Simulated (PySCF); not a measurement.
**C₈H₁₂: runs on many settings**

Aim: see how C₈H₁₂ (`C=C/C=C\C(=C)CC`) answers to the choice of functional, basis, grid and SCF options.

Computed with PySCF 2.14.0, with density-fitted response routines of our own, on a single molecule, in the gas phase or a continuum. Atoms count from 0, in the outputs and in this text.

1 further run of the same task is left out (it didn't finish).

### Step 1. The starting structure

20 atoms, charge 0, multiplicity 1; geometry from: GFN2-xTB.

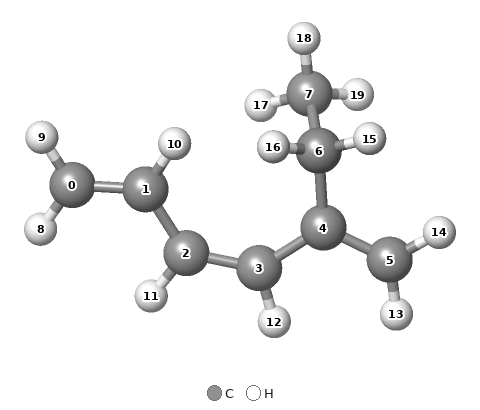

As it starts; carbon grey, hydrogen white, atoms numbered.

### Step 2. Spin-spin couplings: LC-wPBE/3-21G in dichloromethane

Job settings and geometry (Å):

```
{"job": {"kind": "j", "xc": "LC-wPBE", "basis": "3-21G", "solvent": "dichloromethane", "scf": {"damp": 0.3, "aux": "def2-qzvpp-jkfit"}}, "charge": 0, "multiplicity": 1}
C      2.328400     0.967135    -2.129192
C      1.316655     0.536794    -1.375955
C      1.357737    -0.733223    -0.696550
C      0.470775    -1.338242     0.115934
C     -0.845561    -0.970860     0.605349
C     -1.488403    -1.835068     1.398952
C     -1.496143     0.347029     0.282039
C     -0.904978     1.473482     1.131649
H      3.223856     0.381961    -2.263182
H      2.299159     1.917138    -2.634687
H      0.445497     1.162006    -1.273204
H      2.276047    -1.280882    -0.884106
H      0.779145    -2.309419     0.489391
H     -1.061095    -2.782688     1.681076
H     -2.468211    -1.621840     1.791418
H     -2.565131     0.273252     0.494552
H     -1.390949     0.569955    -0.780140
H      0.171050     1.543605     0.993613
H     -1.354164     2.427965     0.865001
H     -1.098834     1.282578     2.185007
```

Method: LC-wPBE/3-21G indirect spin-spin coupling, non-relativistic, IEF-PCM dichloromethane.

On the command line:

```console
$ OMP_NUM_THREADS=1 python probes_run.py task.json out
```

One launch serves the whole session: the jobs run in the order shown.

The program printed:

```text
damping 0.30 in the first 6 cycles
final grid: 154128 points
cycle   1  E = -310.0551135483  dE =  1.309e+00  |g| = 2.568e-01  |ddm| = 4.283e+00
cycle   2  E = -310.0774568164  dE = -2.234e-02  |g| = 1.068e-01  |ddm| = 3.713e-01
cycle   3  E = -310.0817523909  dE = -4.296e-03  |g| = 4.699e-02  |ddm| = 1.634e-01
cycle   4  E = -310.0826789330  dE = -9.265e-04  |g| = 2.139e-02  |ddm| = 7.556e-02
cycle   5  E = -310.0828989230  dE = -2.200e-04  |g| = 1.007e-02  |ddm| = 3.610e-02
cycle   6  E = -310.0829692001  dE = -7.028e-05  |g| = 3.257e-03  |ddm| = 2.554e-02
cycle   7  E = -310.0829777799  dE = -8.580e-06  |g| = 1.724e-03  |ddm| = 8.075e-03
cycle   8  E = -310.0829791032  dE = -1.323e-06  |g| = 9.684e-04  |ddm| = 3.001e-03
cycle   9  E = -310.0829796695  dE = -5.663e-07  |g| = 9.603e-05  |ddm| = 2.063e-03
cycle  10  E = -310.0829796817  dE = -1.224e-08  |g| = 3.580e-05  |ddm| = 3.629e-04
cycle  11  E = -310.0829796821  dE = -3.364e-10  |g| = 4.428e-06  |ddm| = 4.106e-05
converged SCF energy = -310.0829796821

Indirect spin-spin couplings (Hz)
  i      j    bonds     total        FC       PSO       DSO        SD
  0 C    1 C    1     69.153    76.016    -7.024     0.161         -
  0 C    2 C    2    -16.658   -16.667     0.040    -0.032         -
  0 C    3 C    3     21.000    20.485     0.591    -0.076         -
  0 C    4 C    4    -10.856   -10.821     0.008    -0.042         -
  0 C    5 C    5     10.470    10.521     0.002    -0.053         -
  0 C    6 C    5      1.454     1.468     0.016    -0.030         -
  0 C    7 C    6     -1.881    -1.871     0.012    -0.022         -
  0 C    8 H    1    116.947   116.079     0.180     0.687         -
  0 C    9 H    1    119.035   118.202     0.180     0.653         -
  0 C   10 H    2     -9.966    -8.182    -1.343    -0.441         -
  0 C   11 H    3     10.107    10.361    -0.286     0.032         -
  0 C   12 H    4     -7.276    -7.197     0.212    -0.291         -
  0 C   13 H    6     -5.068    -4.951     0.061    -0.178         -
  0 C   14 H    6     -5.202    -5.077     0.075    -0.200         -
  0 C   15 H    6     -0.735    -0.608     0.103    -0.229         -
  0 C   16 H    6     -1.894    -1.876     0.020    -0.039         -
  0 C   17 H    7      0.251     0.188     0.023     0.040         -
  0 C   18 H    7     -0.354    -0.290     0.034    -0.098         -
  1 C    2 C    1     59.507    60.892    -1.629     0.244         -
  1 C    3 C    2    -17.194   -17.204     0.030    -0.019         -
  1 C    4 C    3     11.580    11.598    -0.043     0.024         -
  1 C    5 C    4    -10.413   -10.383     0.018    -0.049         -
  1 C    6 C    4     -0.675    -0.721    -0.005     0.051         -
  1 C    7 C    5      2.395     2.385    -0.028     0.038         -
  1 C    8 H    2    -12.385   -10.436    -1.475    -0.473         -
  1 C    9 H    2    -11.158    -9.284    -1.389    -0.484         -
  1 C   10 H    1    112.498   111.245     0.190     1.063         -
  1 C   11 H    2     -7.125    -6.561    -0.394    -0.171         -
  1 C   12 H    3     13.623    13.945     0.085    -0.407         -
  1 C   13 H    5      4.750     4.879     0.059    -0.188         -
  1 C   14 H    5      4.874     5.004     0.067    -0.197         -
  1 C   15 H    5      0.594     0.706     0.072    -0.184         -
  1 C   16 H    5      2.201     2.021    -0.242     0.422         -
  1 C   17 H    6      0.260    -0.039    -0.154     0.453         -
  1 C   18 H    6      0.231     0.245    -0.020     0.006         -
  1 C   19 H    6     -0.230    -0.153     0.054    -0.131         -
  2 C    3 C    1     81.371    87.811    -6.665     0.225         -
  2 C    4 C    2    -16.848   -16.814    -0.026    -0.009         -
  2 C    5 C    3     20.290    19.834     0.531    -0.075         -
  2 C    6 C    3      2.519     2.548    -0.043     0.014         -
  2 C    7 C    4     -3.327    -3.322    -0.009     0.005         -
  2 C    8 H    3     13.788    13.860    -0.123     0.051         -
  2 C    9 H    3     16.359    16.723     0.097    -0.460         -
  2 C   10 H    2     -5.123    -4.624    -0.306    -0.193         -
  2 C   11 H    1    117.341   116.043     0.280     1.018         -
  2 C   12 H    2    -13.637   -12.080    -1.300    -0.257         -
  2 C   13 H    4     -7.762    -7.754     0.203    -0.211         -
  2 C   14 H    4     -7.081    -6.940     0.189    -0.330         -
  2 C   15 H    4     -1.422    -1.209     0.086    -0.298         -
  2 C   16 H    4     -3.195    -3.153    -0.216     0.174         -
  2 C   17 H    5      0.483     0.346    -0.145     0.283         -
  2 C   18 H    5     -0.596    -0.467     0.043    -0.172         -
  2 C   19 H    5      0.193     0.302     0.038    -0.147         -
  3 C    4 C    1     60.289    61.633    -1.629     0.284         -
  3 C    5 C    2    -15.789   -15.811     0.033    -0.010         -
  3 C    6 C    2     -1.688    -1.614    -0.088     0.014         -
  3 C    7 C    3      3.631     3.626     0.001     0.004         -
  3 C    8 H    4     -8.315    -8.307     0.210    -0.217         -
  3 C    9 H    4     -7.766    -7.644     0.183    -0.305         -
  3 C   10 H    3      7.036     7.265    -0.239     0.010         -
  3 C   11 H    2    -13.327   -11.738    -1.319    -0.270         -
  3 C   12 H    1    117.112   115.833     0.227     1.051         -
  3 C   13 H    3     13.282    13.300    -0.120     0.103         -
  3 C   14 H    3     15.581    15.925     0.105    -0.449         -
  3 C   15 H    3      4.596     4.828     0.138    -0.371         -
  3 C   16 H    3      4.403     4.470    -0.161     0.094         -
  3 C   17 H    4     -0.298    -0.408    -0.127     0.237         -
  3 C   18 H    4      0.161     0.330     0.090    -0.259         -
  3 C   19 H    4     -0.403    -0.364     0.049    -0.088         -
  4 C    5 C    1     70.171    76.936    -6.978     0.213         -
  4 C    6 C    1     35.829    36.123    -0.566     0.272         -
  4 C    7 C    2     -6.421    -6.355    -0.108     0.043         -
  4 C    8 H    5      4.966     5.091     0.044    -0.169         -
  4 C    9 H    5      5.104     5.219     0.044    -0.159         -
  4 C   10 H    4     -3.455    -3.513    -0.151     0.209         -
  4 C   11 H    3     13.524    13.831     0.056    -0.362         -
  4 C   12 H    2     -6.819    -6.303    -0.464    -0.051         -
  4 C   13 H    2    -11.829    -9.930    -1.529    -0.371         -
  4 C   14 H    2    -11.303    -9.434    -1.515    -0.354         -
  4 C   15 H    2     -5.361    -5.115    -0.262     0.016         -
  4 C   16 H    2     -8.476    -8.484    -0.052     0.060         -
  4 C   17 H    3      2.480     2.369    -0.073     0.184         -
  4 C   18 H    3      5.668     5.874     0.138    -0.344         -
  4 C   19 H    3      1.671     1.550    -0.014     0.135         -
  5 C    6 C    2     -2.768    -2.526    -0.226    -0.015         -
  5 C    7 C    3      5.707     5.692     0.048    -0.033         -
  5 C    8 H    6     -5.118    -5.003     0.062    -0.178         -
  5 C    9 H    6     -5.239    -5.122     0.076    -0.193         -
  5 C   10 H    5      3.246     3.315     0.114    -0.183         -
  5 C   11 H    4     -7.067    -6.989     0.200    -0.278         -
  5 C   12 H    3      9.921    10.103    -0.298     0.116         -
  5 C   13 H    1    116.833   115.895     0.180     0.758         -
  5 C   14 H    1    118.409   117.476     0.171     0.763         -
  5 C   15 H    3      5.148     5.387    -0.347     0.107         -
  5 C   16 H    3      7.743     8.054     0.088    -0.400         -
  5 C   17 H    4     -0.652    -0.553     0.113    -0.212         -
  5 C   18 H    4      0.450     0.635     0.126    -0.311         -
  5 C   19 H    4     -0.494    -0.521    -0.043     0.070         -
  6 C    7 C    1     29.001    28.642     0.159     0.200         -
  6 C    8 H    6     -0.561    -0.447     0.063    -0.177         -
  6 C    9 H    6     -0.649    -0.592     0.026    -0.083         -
  6 C   10 H    5      0.832     0.572    -0.225     0.485         -
  6 C   11 H    4     -1.332    -1.140     0.105    -0.297         -
  6 C   12 H    3      4.720     4.969     0.148    -0.397         -
  6 C   13 H    3      7.292     7.644     0.101    -0.453         -
  6 C   14 H    3      5.820     5.872    -0.135     0.083         -
  6 C   15 H    1    102.077   100.112     0.958     1.007         -
  6 C   16 H    1    100.597    98.559     0.988     1.051         -
  6 C   17 H    2     -4.181    -4.250     0.148    -0.078         -
  6 C   18 H    2     -3.414    -3.451     0.163    -0.126         -
  6 C   19 H    2     -4.004    -4.028     0.125    -0.101         -
  7 C    8 H    7      0.853     0.958     0.053    -0.158         -
  7 C    9 H    7      0.904     0.941     0.014    -0.051         -
  7 C   11 H    5      1.249     1.390     0.087    -0.228         -
  7 C   12 H    4     -1.588    -1.443     0.114    -0.259         -
  7 C   13 H    4     -2.857    -2.688     0.111    -0.279         -
  7 C   14 H    4     -2.721    -2.680     0.026    -0.066         -
  7 C   15 H    2     -4.659    -4.682     0.155    -0.133         -
  7 C   16 H    2     -5.208    -5.283     0.208    -0.133         -
  7 C   17 H    1     95.271    93.367     1.087     0.818         -
  7 C   18 H    1     94.106    92.210     1.160     0.736         -
  7 C   19 H    1     96.762    94.879     1.117     0.765         -
  8 H    9 H    2     -8.576    -6.666     1.431    -3.341         -
  8 H   10 H    3     12.043    14.628     0.523    -3.108         -
  8 H   11 H    4     -2.515    -3.438    -0.736     1.659         -
  8 H   12 H    5      3.102     3.480     0.245    -0.623         -
  8 H   13 H    7      2.040     2.372     0.177    -0.509         -
  8 H   14 H    7      1.968     2.438     0.267    -0.737         -
  8 H   15 H    7     -0.199     0.373     0.369    -0.940         -
  8 H   16 H    7      0.479     0.918     0.199    -0.638         -
  8 H   17 H    8     -0.333    -0.092     0.093    -0.334         -
  8 H   18 H    8     -0.327     0.138     0.256    -0.721         -
  8 H   19 H    8     -0.560    -0.084     0.285    -0.761         -
  9 H   10 H    3     10.525    11.196    -0.292    -0.379         -
  9 H   11 H    4     -4.501    -3.330     0.502    -1.674         -
  9 H   12 H    5      3.016     3.794     0.450    -1.228         -
  9 H   13 H    7      1.978     2.435     0.256    -0.713         -
  9 H   14 H    7      2.083     2.506     0.252    -0.675         -
  9 H   16 H    7      0.948     0.944    -0.054     0.058         -
  9 H   19 H    8     -0.494    -0.089     0.255    -0.660         -
 10 H   11 H    3      8.974    10.857     0.881    -2.764         -
 10 H   12 H    4     -3.957    -2.866     0.531    -1.623         -
 10 H   13 H    6     -2.098    -1.576     0.331    -0.852         -
 10 H   14 H    6     -1.981    -1.612     0.290    -0.658         -
 10 H   15 H    6     -0.498    -0.280     0.289    -0.506         -
 10 H   16 H    6      1.214    -1.153    -1.616     3.983         -
 10 H   17 H    7      1.387    -0.192    -1.126     2.704         -
 10 H   18 H    7      0.450    -0.100    -0.399     0.950         -
 10 H   19 H    7     -0.326     0.033     0.298    -0.657         -
 11 H   12 H    3     13.660    13.837    -0.493     0.317         -
 11 H   13 H    5      2.971     3.306     0.230    -0.565         -
 11 H   14 H    5      2.807     3.590     0.467    -1.250         -
 11 H   15 H    5     -0.340     0.527     0.565    -1.433         -
 11 H   16 H    5      0.617     1.309     0.349    -1.042         -
 11 H   17 H    6     -0.461    -0.152     0.158    -0.467         -
 11 H   18 H    6     -0.477     0.190     0.438    -1.105         -
 11 H   19 H    6     -0.722    -0.129     0.364    -0.957         -
 12 H   13 H    4     -2.248    -3.395    -0.886     2.033         -
 12 H   14 H    4     -4.022    -2.901     0.491    -1.612         -
 12 H   15 H    4     -0.748     0.198     0.670    -1.615         -
 12 H   16 H    4     -2.349    -1.415     0.548    -1.482         -
 12 H   17 H    5     -0.297     0.149     0.235    -0.681         -
 12 H   18 H    5     -0.859    -0.043     0.572    -1.388         -
 12 H   19 H    5     -0.318     0.144     0.307    -0.768         -
 13 H   14 H    2     -8.159    -6.384     1.345    -3.120         -
 13 H   15 H    4     -1.446    -0.331     0.456    -1.571         -
 13 H   16 H    4     -2.560    -1.463     0.595    -1.692         -
 13 H   17 H    5     -0.378     0.227     0.324    -0.928         -
 13 H   18 H    5     -0.937    -0.110     0.529    -1.355         -
 13 H   19 H    5     -0.194     0.262     0.197    -0.653         -
 14 H   16 H    4     -3.105    -2.297     0.468    -1.276         -
 14 H   17 H    5     -0.416     0.213     0.379    -1.008         -
 14 H   18 H    5     -0.728    -0.279     0.308    -0.757         -
 14 H   19 H    5      0.513     0.220    -0.308     0.601         -
 15 H   16 H    2    -14.088   -13.209     0.818    -1.697         -
 15 H   17 H    3      8.872    10.464     1.019    -2.610         -
 15 H   18 H    3      1.894     2.210     0.087    -0.403         -
 15 H   19 H    3      3.668     3.855    -0.001    -0.185         -
 16 H   17 H    3      2.212     2.460     0.106    -0.354         -
 16 H   18 H    3      3.071     3.225     0.032    -0.186         -
 16 H   19 H    3      8.731    10.301     1.054    -2.623         -
 17 H   18 H    2    -14.142   -12.805     0.935    -2.272         -
 17 H   19 H    2    -14.399   -13.125     0.853    -2.127         -
 18 H   19 H    2    -14.333   -12.913     0.986    -2.406         -
```

It took 28 s on 1 thread of Arm Neoverse V1, shared host; peak memory 0.78 GiB.

It converged, yet the result is unsound: the reference is near a triplet instability, so Fermi-contact and spin-dipole terms are unreliable.

### Step 3. NMR shieldings: PBE0/pcSseg-1

The job, as its differences from that of step 2:

```diff
@@ -1,2 +1,2 @@
-{"job": {"kind": "j", "xc": "LC-wPBE", "basis": "3-21G", "solvent": "dichloromethane", "scf": {"damp": 0.3, "aux": "def2-qzvpp-jkfit"}}, "charge": 0, "multiplicity": 1}
+{"job": {"kind": "nmr", "xc": "PBE0", "basis": "pcSseg-1", "pop": false, "scf": {"level_shift": 0.1}}, "charge": 0, "multiplicity": 1}
 C      2.328400     0.967135    -2.129192
```

Method: GIAO PBE0/pcSseg-1 NMR shielding, non-relativistic, gas phase.

The program printed:

```text
final grid: 154128 points
cycle   1  E = -311.5553512127  dE =  8.941e-01  |g| = 3.286e-01  |ddm| = 4.028e+00
cycle   2  E = -311.5747298835  dE = -1.938e-02  |g| = 2.271e-01  |ddm| = 5.420e-01
cycle   3  E = -311.5877364028  dE = -1.301e-02  |g| = 1.879e-02  |ddm| = 1.667e-01
cycle   4  E = -311.5878155155  dE = -7.911e-05  |g| = 1.286e-02  |ddm| = 3.997e-02
cycle   5  E = -311.5878578831  dE = -4.237e-05  |g| = 2.344e-03  |ddm| = 1.296e-02
cycle   6  E = -311.5878591310  dE = -1.248e-06  |g| = 1.068e-03  |ddm| = 3.092e-03
cycle   7  E = -311.5878594628  dE = -3.318e-07  |g| = 2.607e-04  |ddm| = 1.152e-03
cycle   8  E = -311.5878594910  dE = -2.817e-08  |g| = 6.794e-05  |ddm| = 3.565e-04
cycle   9  E = -311.5878594942  dE = -3.166e-09  |g| = 3.124e-05  |ddm| = 1.398e-04
cycle  10  E = -311.5878594947  dE = -5.448e-10  |g| = 9.591e-06  |ddm| = 5.561e-05
level shift removed, Fock matrix diagonalised once more
converged SCF energy = -311.5878594947

GIAO shielding tensors (ppm)
atom      isotropic    diamagn.    paramagn.     s11        s22        s33       span
  0 C       59.256     252.005    -192.749    -48.189     68.101    157.856    206.045
  1 C       45.551     257.092    -211.542    -72.299     42.256    166.696    238.995
  2 C       51.245     254.554    -203.310    -42.630     57.621    138.744    181.374
  3 C       49.705     252.456    -202.752    -45.368     55.974    138.508    183.875
  4 C       28.476     258.675    -230.199    -87.149     14.970    157.608    244.757
  5 C       58.471     251.533    -193.062    -38.629     77.196    136.848    175.477
  6 C      153.868     247.485     -93.617    141.586    149.683    170.336     28.750
  7 C      169.002     248.739     -79.737    154.261    167.215    185.530     31.269
  8 H       26.164      30.231      -4.067     23.069     25.643     29.779      6.710
  9 H       26.166      29.473      -3.307     23.465     25.165     29.868      6.403
 10 H       24.497      34.951     -10.454     20.839     21.691     30.961     10.121
 11 H       25.581      32.119      -6.538     22.931     24.550     29.262      6.331
 12 H       25.622      32.790      -7.167     22.587     24.727     29.553      6.967
 13 H       26.442      31.355      -4.913     23.698     25.345     30.283      6.585
 14 H       26.374      31.086      -4.712     23.143     25.208     30.772      7.629
 15 H       29.398      31.773      -2.375     25.413     28.252     34.530      9.117
 16 H       28.990      32.426      -3.436     26.134     27.891     32.945      6.811
 17 H       30.252      32.074      -1.822     25.763     30.320     34.673      8.911
 18 H       30.534      29.906       0.628     26.764     27.158     37.680     10.916
 19 H       30.733      30.578       0.155     26.741     29.026     36.431      9.690
```

It took 48 s on 1 thread of Arm Neoverse V1, shared host; peak memory 0.78 GiB.

Shifts follow as δ = σ(reference) − σ, with reference shieldings (ppm) from runs at the same level and on the same kind of geometry: ¹H TMS 31.72, ¹³C TMS 186.9. The references are single molecules in the gas phase. Atoms listed in one row are averaged.

| atoms | environment | σ (ppm) | δ (ppm) | δ scaled to CDCl3 |
| --- | --- | --- | --- | --- |
| C4 | fully substituted alkene carbon | 28.5 | 158.4 | 152.7 |
| C1 | alkene CH | 45.6 | 141.4 | 136.1 |
| C3 | alkene CH | 49.7 | 137.2 | 132.0 |
| C2 | alkene CH | 51.2 | 135.7 | 130.5 |
| C5 | terminal =CH2 carbon | 58.5 | 128.5 | 123.5 |
| C0 | terminal =CH2 carbon | 59.3 | 127.7 | 122.7 |
| C6 | allylic sp3 CH2 | 153.9 | 33.1 | 30.3 |
| C7 | methyl carbon | 169.0 | 17.9 | 15.6 |
| H10 | hydrogen on an alkene CH | 24.50 | 7.22 | 6.91 |
| H11 | hydrogen on an alkene CH | 25.58 | 6.14 | 5.89 |
| H12 | hydrogen on an alkene CH | 25.62 | 6.09 | 5.85 |
| H8 | hydrogen on a terminal =CH2 carbon | 26.16 | 5.55 | 5.34 |
| H9 | hydrogen on a terminal =CH2 carbon | 26.17 | 5.55 | 5.34 |
| H14 | hydrogen on a terminal =CH2 carbon | 26.37 | 5.34 | 5.14 |
| H13 | hydrogen on a terminal =CH2 carbon | 26.44 | 5.27 | 5.08 |
| H15, H16 | hydrogen on an allylic sp3 CH2 | 29.19 | 2.52 | 2.48 |
| H17, H18, H19 | hydrogen on a methyl carbon | 30.51 | 1.21 | 1.25 |

The scaled column applies a straight-line fit of computed shieldings to shifts measured in CDCl3 (root-mean-square error 0.16 ppm for H, 1.9 ppm for C).

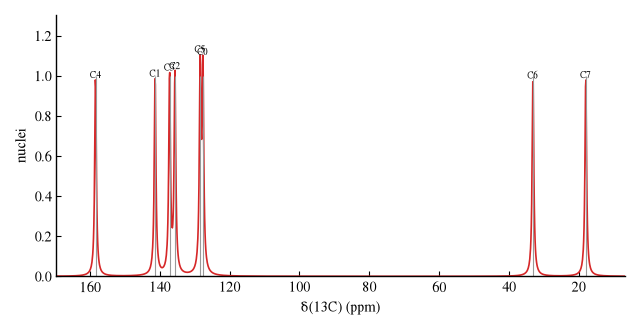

¹³C lines at the computed shifts, without couplings. Lines are broadened to a width of 0.56 ppm (Lorentzian).

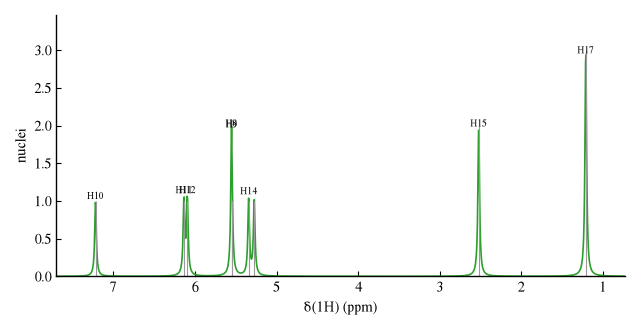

¹H lines at the computed shifts, without couplings. Lines are broadened to a width of 0.02 ppm (Lorentzian).

Orbitals, density, ELF and potential are computed afterwards from the orbital file.

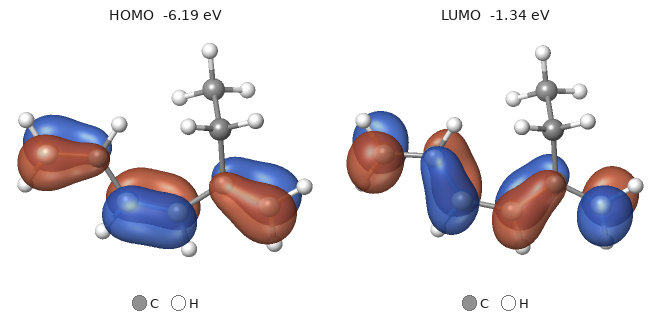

Frontier orbitals at PBE0/pcSseg-1; each surface holds 70 % of the orbital's density, blue and red mark the sign.

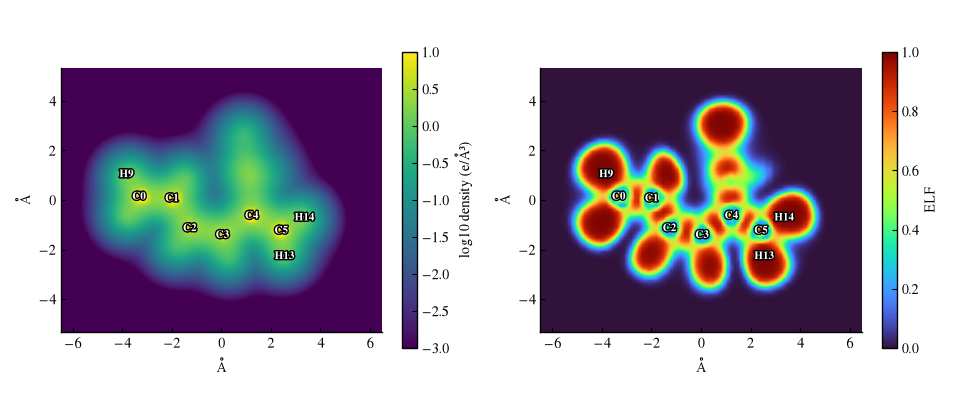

Density (left) and ELF (right) in a plane through or near 9 of the atoms.

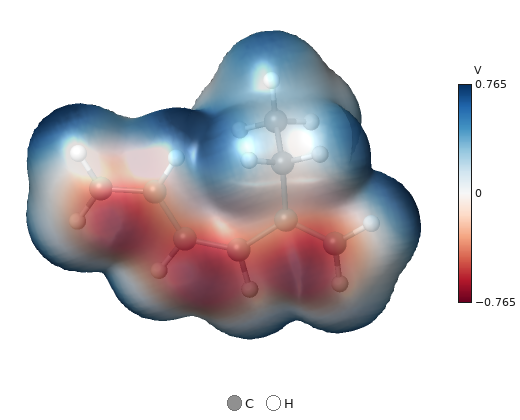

The potential that a unit positive charge feels on the 0.002 e/bohr³ surface, from -0.72 V near C2 to 0.77 V near H10.

(Part 1 of 2 ends here.)
